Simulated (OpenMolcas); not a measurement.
# Run report: CH$_{3}$Te, excited-state calculation (part 1 of 2)

CH$_{3}$Te, multiplicity 2, computed with RASSCF/ANO-R1, sfX2C (OpenMolcas 26.06).

The geometry comes from this level: PBE0-D4/def2-TZVP.

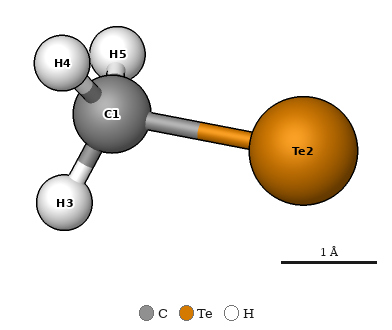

Figure 1. The structure as given in the input (ball-and-stick view, seen at a tilt; atoms are numbered from 1 in the order of the input). Bond lengths as drawn: C–H 1.09 Å and C–Te 2.14 Å.

### Input
```
&GATEWAY
 Coord=struct.xyz
 Basis=ANO-R1
 Group=NoSym
 RICD

&SEWARD

&RASSCF
 FileOrb=$CurrDir/step2.RasOrb
 Spin=2
 Nactel=7 1 1
 Inactive=27
 Ras1=3
 Ras2=1
 Ras3=2
 CIRoot=4 4 1
 OrbListing=Nothing
```

### File struct.xyz
```
5

C     -0.203900    -0.046100    -0.001400
Te     1.912000     0.238200     0.073400
H     -0.456800    -1.054800     0.316200
H     -0.702500     0.699400     0.613500
H     -0.498800     0.089500    -1.043200
```

Hardware: 1 thread of Intel Xeon (Granite Rapids), 192 GiB of memory available, shared host.

Launch command:
```bash
export MOLCAS_MEM=1860
pymolcas step6.input > step6.log
```

### Log
```
--- Start Module: gateway ---

                                              &GATEWAY

                       available to each process: 1.9 GB of memory, 1 thread

++    Symmetry information:
      ---------------------

                    Character Table for C1

                             E
                    a        1  x, y, xy, Rz, z, xz, Ry, yz, Rx, I
--

++    Basis set information:
      ----------------------

      Basis set label: C.ANO-R...3S2P1D.

      Electronic valence basis set:
      ------------------
      Associated Effective Charge   6.000000 au
      Associated Actual Charge      6.000000 au
      Nuclear Model: Finite nucleus - Gaussian distribution
        Gaussian exponent, Xi/bohr**(-2):  6.80775E+08

      Shell  nPrim  nBasis  Cartesian Spherical Contaminant
         s      12       3        X
         p       7       2        X
         d       3       1                 X

      Basis set label: TE.ANO-R...6S5P3D1F.

      Electronic valence basis set:
      ------------------
      Associated Effective Charge  52.000000 au
      Associated Actual Charge     52.000000 au
      Nuclear Model: Finite nucleus - Gaussian distribution
        Gaussian exponent, Xi/bohr**(-2):  1.81931E+08

      Shell  nPrim  nBasis  Cartesian Spherical Contaminant
         s      23       6        X
         p      18       5        X
         d      12       3                 X
         f       6       1                 X

      Basis set label: H.ANO-R...2S1P.

      Electronic valence basis set:
      ------------------
      Associated Effective Charge   1.000000 au
      Associated Actual Charge      1.000000 au
      Nuclear Model: Finite nucleus - Gaussian distribution
        Gaussian exponent, Xi/bohr**(-2):  2.12482E+09

      Shell  nPrim  nBasis  Cartesian Spherical Contaminant
         s       7       2        X
         p       4       1        X
--

++    Molecular structure info:
      -------------------------

                    ************************************************
                    **** Cartesian Coordinates / bohr, angstrom ****
                    ************************************************

     Center  Label                x              y              z                     x              y              z
        1      C1              -0.385315      -0.087116      -0.002646             -0.203900      -0.046100      -0.001400
        2      TE2              3.613156       0.450133       0.138706              1.912000       0.238200       0.073400
        3      H3              -0.863227      -1.993283       0.597531             -0.456800      -1.054800       0.316200
        4      H4              -1.327533       1.321674       1.159347             -0.702500       0.699400       0.613500
        5      H5              -0.942595       0.169130      -1.971362             -0.498800       0.089500      -1.043200

                    ***************************************
                    *    InterNuclear Distances / bohr    *
                    ***************************************

               1 C1            2 TE2           3 H3            4 H4            5 H5
    1 C1       0.000000
    2 TE2      4.036879        0.000000
    3 H3       2.054771        5.120431        0.000000
    4 H4       2.054919        5.119736        3.394136        0.000000
    5 H5       2.062055        5.028541        3.358801        3.358255        0.000000

                    *******************************************
                    *    InterNuclear Distances / angstrom    *
                    *******************************************

               1 C1            2 TE2           3 H3            4 H4            5 H5
    1 C1       0.000000
    2 TE2      2.136224        0.000000
    3 H3       1.087338        2.709615        0.000000
    4 H4       1.087416        2.709248        1.796100        0.000000
    5 H5       1.091192        2.660989        1.777401        1.777112        0.000000

                    **************************************
                    *    Valence Bond Angles / degree    *
                    **************************************
                          Atom centers                 Phi
                      3 H3       1 C1       4 H4       111.36
                      3 H3       1 C1       5 H5       109.35
                      4 H4       1 C1       5 H5       109.32
--

            Nuclear Potential Energy            117.58027244 au

--- Stop Module: gateway /rc=_RC_ALL_IS_WELL_ ---
--- Module gateway spent 5 seconds ---

--- Start Module: seward ---

                                              &SEWARD

                       available to each process: 1.9 GB of memory, 1 thread

               SEWARD will generate:
                  Multipole Moment integrals up to order  2
                  Kinetic Energy integrals
                  Nuclear Attraction integrals (finite nuclei - Gaussian type)
                  One-Electron Hamiltonian integrals
                  Velocity integrals
                  Relativistic X2C integrals
                  Orbital angular momentum around (  3.1849   0.3928   0.1226 )
                  Velocity quadrupole around (  3.1849   0.3928   0.1226 )
                  Atomic mean-field integrals
                  RI decomposed two-electron repulsion integrals stored Cholesky style
                   - acCD auxiliary basis
                   - CD Threshold:   1.00E-04

                   Integrals are discarded if absolute value <: 1.00E-14
                   Integral cutoff threshold is set to       <: 1.00E-16

            Nuclear Potential Energy            117.58027244 au

      Basis set specifications :
      Symmetry species         a
      Basis functions           72

--- Stop Module: seward /rc=_RC_ALL_IS_WELL_ ---
--- Module seward spent 2 seconds ---

--- Start Module: rasscf ---

                                              &RASSCF

                       available to each process: 1.9 GB of memory, 1 thread

      Header of the ONEINT file:
      --------------------------

      OrdInt status: non-squared

      Cartesian coordinates in angstrom:
      -----------------------------------------------------
      No.  Label        X            Y            Z
      -----------------------------------------------------
       1   C1        -0.20390000  -0.04610000  -0.00140000
       2   TE2        1.91200000   0.23820000   0.07340000
       3   H3        -0.45680000  -1.05480000   0.31620000
       4   H4        -0.70250000   0.69940000   0.61350000
       5   H5        -0.49880000   0.08950000  -1.04320000
      -----------------------------------------------------
      Nuclear repulsion energy =  117.58027244

++    Wave function specifications:
      -----------------------------

      Number of closed shell electrons          54
      Number of electrons in active shells       7
      Max number of holes in RAS1 space          1
      Max nr of electrons in RAS3 space          1
      Number of inactive orbitals               27
      Number of active orbitals                  6
      Number of secondary orbitals              39
      Spin quantum number                      0.5
      State symmetry                             1
--

++    Orbital specifications:
      -----------------------

      Symmetry species                           1
                                                 a
      Frozen orbitals                            0
      Inactive orbitals                         27
      Active orbitals                            6
      RAS1 orbitals                              3
      RAS2 orbitals                              1
      RAS3 orbitals                              2
      Secondary orbitals                        39
      Deleted orbitals                           0
      Number of basis functions                 72
--

++    CI expansion specifications:
      ----------------------------

      Number of CSFs                            18
      Number of determinants                    24
      Number of root(s) required                 4
      Root chosen for geometry opt.              4
      CI roots used                              1     2     3     4
      weights                                0.250 0.250 0.250 0.250
      highest root included in the CI            4
      max. size of the explicit Hamiltonian     18
--

++    Optimization specifications:
      ----------------------------

      RASSCF algorithm: LK RI/DF
      Maximum number of macro iterations       200
      Maximum number of SX iterations          100
      Threshold for RASSCF energy            1.000E-08
      Threshold for max MO rotation          1.000E-01
      Threshold for max BLB element          1.000E-04
      Level shift parameter                  5.000E-01
      Make Quasi-Newton update
--

      The MO-coefficients are taken from the file:
      step2.RasOrb
      Title: RASSCF average (pseudo-natural) orbitals

      Total molecular charge    0.00

      ************************************************************************************************************************
      *                                            Wave function control section                                             *
      ************************************************************************************************************************

                                         RASSCF iterations: Energy and convergence statistics
                                         ----------------------------------------------------

          iter iter root      energy       change     param      element    value   shift minimum  type update hh:mm:ss
 Nr of preliminary CI iterations:   1
      Total energies have been shifted. Add                -6000.00 au
        1   1   19    0  -830.46654540    0.00E+00   1.05E-01*  30  49 1  2.05E-02*  0.50   0.00    SX    NO    0:00:00
        2   1   14    0  -830.47059472   -4.05E-03* -1.70E-01*  32  49 1  8.22E-03*  0.50   0.00    SX    NO    0:00:00
        3   1   14    0  -830.47209534   -1.50E-03* -1.96E-01*  32  35 1  4.63E-03*  0.50   0.00    SX    NO    0:00:00
        4   1   15    0  -830.47288423   -7.89E-04* -2.43E-01*  32  35 1  4.06E-03*  0.50   0.00    SX    NO    0:00:00
        5   1   13    0  -830.47357355   -6.89E-04* -1.61E-01*  31  33 1 -3.74E-03*  0.50   2.50    LS   YES    0:00:00
        6   1   13    0  -830.47406581   -4.92E-04* -2.88E-01*  31  33 1 -4.67E-03*  0.50   2.50    QN   YES    0:00:00
        7   1   11    0  -830.47477082   -7.05E-04* -1.30E-01*  31  33 1 -5.79E-03*  0.50   1.45    QN   YES    0:00:00
        8   1   11    0  -830.47495711   -1.86E-04* -9.12E-02   31  33 1 -6.16E-03*  0.50   1.51    QN   YES    0:00:00
        9   1   10    0  -830.47509904   -1.42E-04*  1.28E-01*  31  33 1 -6.34E-03*  0.50   2.50    QN   YES    0:00:00
       10   1   10    0  -830.47532811   -2.29E-04*  9.84E-02   31  33 1 -6.25E-03*  0.49   2.13    LS   YES    0:00:00
       11   1   10    0  -830.47541210   -8.40E-05*  6.68E-02   31  33 1 -5.98E-03*  0.49   1.52    QN   YES    0:00:00
       12   1   10    0  -830.47554545   -1.33E-04*  7.85E-02   31  33 1 -5.48E-03*  0.49   2.50    LS   YES    0:00:00
       13   1   10    0  -830.47563891   -9.35E-05* -6.25E-02   31  33 1 -4.83E-03*  0.49   1.77    QN   YES    0:00:00
       14   1   10    0  -830.47577161   -1.33E-04* -5.92E-02   31  33 1 -4.02E-03*  0.49   2.18    LS   YES    0:00:00
       15   1   10    0  -830.47582995   -5.83E-05* -4.24E-02   31  33 1 -3.21E-03*  0.49   1.30    QN   YES    0:00:00
       16   1   10    0  -830.47589439   -6.44E-05* -5.01E-02   31  33 1 -2.72E-03*  0.49   2.45    LS   YES    0:00:00
       17   1   11    0  -830.47592900   -3.46E-05* -2.93E-02   31  33 1 -2.13E-03*  0.49   1.22    QN   YES    0:00:00
       18   1   11    0  -830.47595561   -2.66E-05* -3.96E-02   31  33 1 -1.96E-03*  0.49   2.50    LS   YES    0:00:00
       19   1   11    0  -830.47596703   -1.14E-05* -3.00E-02   31  33 1 -1.72E-03*  0.49   0.90    QN   YES    0:00:00
       20   1   11    0  -830.47598546   -1.84E-05* -5.19E-02   31  33 1 -1.65E-03*  0.49   2.13    QN   YES    0:00:00
       21   1   11    0  -830.47601158   -2.61E-05*  2.86E-02   24  62 1  1.37E-03*  0.49   1.31    QN   YES    0:00:00
       22   1   11    0  -830.47602379   -1.22E-05*  3.77E-02   31  33 1 -1.11E-03*  0.49   2.50    LS   YES    0:00:00
       23   1   12    0  -830.47602135    2.43E-06* -2.04E-02   31  35 1  1.80E-03*  0.49   0.35    QN   YES    0:00:00
       24   1   12    0  -830.47603384   -1.25E-05* -6.52E-02   24  62 1 -1.78E-03*  0.49   2.00    QN   YES    0:00:00
       25   1   11    0  -830.47604244   -8.59E-06* -1.75E-02   24  62 1  5.04E-03*  0.49   0.60    QN   YES    0:00:00
       26   1   11    0  -830.47606004   -1.76E-05* -2.42E-02   24  62 1  1.59E-03*  0.48   2.50    LS   YES    0:00:00
       27   1   11    0  -830.47605599    4.04E-06* -1.07E-02   24  62 1 -2.95E-03*  0.48   0.35    LS   YES    0:00:00
       28   1   11    0  -830.47606188   -5.89E-06*  1.26E-02   24  62 1 -1.67E-03*  0.48   1.42    QN   YES    0:00:00
       29   1   11    0  -830.47606823   -6.35E-06*  2.45E-02   24  62 1  5.97E-04*  0.48   1.41    QN   YES    0:00:00
       30   1   11    0  -830.47607517   -6.94E-06*  1.79E-02   24  62 1  8.61E-04*  0.48   1.77    QN   YES    0:00:00
       31   1   11    0  -830.47607853   -3.37E-06*  2.43E-02   31  42 1 -2.73E-04*  0.48   2.50    LS   YES    0:00:00
       32   1   11    0  -830.47607690    1.64E-06*  1.21E-02   24  62 1 -1.09E-03*  0.48   0.26    LS   YES    0:00:00
       33   1   11    0  -830.47607861   -1.71E-06*  1.18E-02   24  62 1 -1.35E-03*  0.48   1.49    QN   YES    0:00:00
       34   1   10    0  -830.47608044   -1.83E-06* -1.28E-02   31  32 1  2.11E-04*  0.48   0.89    QN   YES    0:00:00
       35   1   10    0  -830.47608360   -3.16E-06*  3.16E-02   24  62 1  5.60E-04*  0.48   2.24    QN   YES    0:00:00
       36   1   11    0  -830.47608700   -3.40E-06*  1.06E-02   31  42 1  3.72E-04*  0.48   1.25    QN   YES    0:00:00
       37   1   11    0  -830.47608883   -1.83E-06* -2.46E-02   31  42 1  3.99E-04*  0.48   2.50    QN   YES    0:00:00
       38   1   11    0  -830.47609174   -2.91E-06* -9.34E-03   24  62 1  4.18E-04*  0.48   1.04    QN   YES    0:00:00
       39   1   10    0  -830.47609297   -1.23E-06* -1.33E-02   24  62 1  2.74E-04*  0.48   2.50    LS   YES    0:00:00
       40   1   11    0  -830.47609367   -7.03E-07*  8.32E-03   31  32 1  2.46E-04*  0.48   1.10    QN   YES    0:00:00
       41   1   10    0  -830.47609462   -9.41E-07* -7.37E-03   24  62 1 -2.33E-04*  0.48   1.57    QN   YES    0:00:00
       42   1   10    0  -830.47609531   -6.99E-07*  5.38E-03   24  62 1 -2.32E-04*  0.48   1.68    QN   YES    0:00:00
       43   1   10    0  -830.47609574   -4.23E-07* -4.41E-03   31  32 1  1.03E-04*  0.48   1.54    QN   YES    0:00:00
       44   1   10    0  -830.47609594   -2.05E-07* -3.34E-03   31  32 1  7.27E-05   0.48   1.65    QN   YES    0:00:00
       45   1    9    0  -830.47609607   -1.26E-07*  1.40E-03   31  32 1  5.39E-05   0.48   1.62    QN   YES    0:00:00
       46   1    9    0  -830.47609616   -8.80E-08* -1.51E-03   30  31 1  4.59E-05   0.48   1.83    QN   YES    0:00:00
       47   1    9    0  -830.47609625   -9.05E-08* -2.07E-03   26  32 1  5.24E-05   0.48   1.77    QN   YES    0:00:00
       48   1    9    0  -830.47609633   -8.25E-08* -2.02E-03   26  35 1  5.20E-05   0.48   1.82    QN   YES    0:00:00
       49   1    9    0  -830.47609640   -7.10E-08* -1.46E-03   31  50 1 -3.75E-05   0.48   1.70    QN   YES    0:00:00
       50   1    9    0  -830.47609645   -5.37E-08* -7.98E-04   31  50 1 -3.20E-05   0.48   1.71    QN   YES    0:00:00
       51   1    9    0  -830.47609650   -4.30E-08*  7.22E-04   31  43 1 -3.31E-05   0.48   1.69    QN   YES    0:00:00
       52   1    8    0  -830.47609653   -3.28E-08* -6.30E-04   31  43 1 -3.42E-05   0.48   1.71    QN   YES    0:00:00
       53   1    8    0  -830.47609655   -2.19E-08* -5.65E-04   26  35 1 -2.51E-05   0.48   1.61    QN   YES    0:00:00
       54   1    8    0  -830.47609656   -1.09E-08* -3.66E-04   26  34 1 -1.49E-05   0.48   1.49    QN   YES    0:00:00
       55   1    7    0  -830.47609657   -4.15E-09  -1.88E-04   30  32 1 -7.18E-06   0.48   1.51    QN   YES    0:00:00
      Convergence after 55 iterations
       56   1    7    0  -830.47609657   -1.46E-09  -1.88E-04   29  32 1 -4.97E-06   0.48   1.51    QN   YES    0:00:00

      ************************************************************************************************************************
                                                      Wave function printout:
                       occupation of active orbitals, and spin coupling of open shells (u,d: Spin up or down)
      ************************************************************************************************************************

      Note: transformation to natural orbitals
      has been made, which may change the order of the CSFs.

      printout of CI-coefficients larger than  0.05 for root  1
      energy=   -6830.561328
      conf/sym  111111     Coeff  Weight
             1  222u00  -0.99538 0.99078
             3  22200u   0.05818 0.00338

      printout of CI-coefficients larger than  0.05 for root  2
      energy=   -6830.558207
      conf/sym  111111     Coeff  Weight
            14  u22200  -0.99410 0.98823
            18  u22u0d   0.09613 0.00924

      printout of CI-coefficients larger than  0.05 for root  3
      energy=   -6830.421868
      conf/sym  111111     Coeff  Weight
             4  22u200  -0.98562 0.97145
             7  22ud0u   0.05148 0.00265
             8  22uu0d   0.13372 0.01788

      printout of CI-coefficients larger than  0.05 for root  4
      energy=   -6830.362983
      conf/sym  111111     Coeff  Weight
            16  u22ud0  -0.99980 0.99960

      Natural orbitals and occupation numbers for root  1
      sym 1:   2.000000   1.997813   1.999419   0.999986   0.002196   0.000586

      Natural orbitals and occupation numbers for root  2
      sym 1:   1.000000   2.000000   2.000000   1.999907   0.000001   0.000093

      Natural orbitals and occupation numbers for root  3
      sym 1:   2.000000   1.997153   1.005514   1.990442   0.001946   0.004945
```

Timing: the OpenMolcas run behind this (5 atoms in its input) took 14 s (wall time) on one thread of Intel Xeon 6975P-C (Granite Rapids). The machine was shared with other jobs.
